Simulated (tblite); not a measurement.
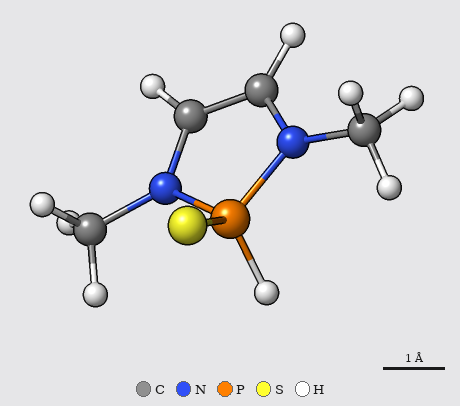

Starting structure of C₄H₉N₂PS. A ball-and-stick model, seen from a free direction.

All numbers below come from GFN2-xTB geometry optimisation, gas phase in tblite 0.8.0.

```xyz
17

C    -2.5755   -0.1997    0.1507
N    -1.1934    0.0991   -0.0138
C    -0.6128    1.2777   -0.3974
C     0.7093    1.2737   -0.3380
N     1.2029    0.0658    0.1314
C     2.5632   -0.2557    0.4246
P    -0.0282   -0.9737    0.5176
S    -0.1283   -1.5070    2.3877
H    -3.1732    0.3065   -0.6152
H    -2.9435    0.1324    1.1369
H    -2.7744   -1.2731    0.0567
H    -1.2512    2.1037   -0.7103
H     1.3785    2.0784   -0.5612
H     2.8283    0.0677    1.4382
H     2.7368   -1.3250    0.3553
H     3.2494    0.2382   -0.2600
H     0.0051   -2.0970   -0.3267
```

Q: Predict the outcome.

A: S8 moves most after the best rigid fit: 0.86 Å. By element the largest moves are S 0.86 Å, H 0.80 Å, P 0.24 Å, C 0.14 Å, N 0.08 Å. Among the contacts that change: N2–C3 1.369 → 1.402 Å, N5–P7 1.657 → 1.681 Å, C1–N2 1.424 → 1.442 Å, P7–S8 1.947 → 1.929 Å. Among the angles between lasting bonds that change: N2–P7–H17 109.8° → 103.0°, C1–N2–C3 128.7° → 122.7°, N2–P7–S8 116.5° → 122.3°. Among other motions, torsion angles change about N5–C6 by about 40°, C1–N2 by about 40°. After 95 geometry steps the energy has fallen by 6.06 kcal/mol. Cost: 0.61 s on 1 thread of Arm Neoverse V2, with other jobs on the host.

The structure at the end:

```xyz
17

C    -2.5987   -0.1165    0.2583
N    -1.1977    0.0321   -0.0506
C    -0.6223    1.2675   -0.3812
C     0.7070    1.2533   -0.3109
N     1.2175    0.0064    0.0779
C     2.5726   -0.1702    0.5387
P    -0.0182   -1.1084    0.3179
S    -0.1112   -2.2133    1.8961
H    -3.1978   -0.1684   -0.6553
H    -2.9571    0.7134    0.8710
H    -2.7270   -1.0457    0.8177
H    -1.2612    2.0891   -0.6407
H     1.3881    2.0602   -0.5003
H     2.8800    0.6543    1.1855
H     2.6185   -1.0996    1.1103
H     3.2667   -0.2386   -0.3038
H     0.0337   -1.9039   -0.8542
```

The end point in the same view:

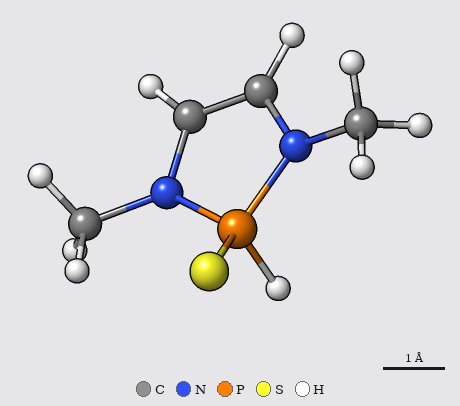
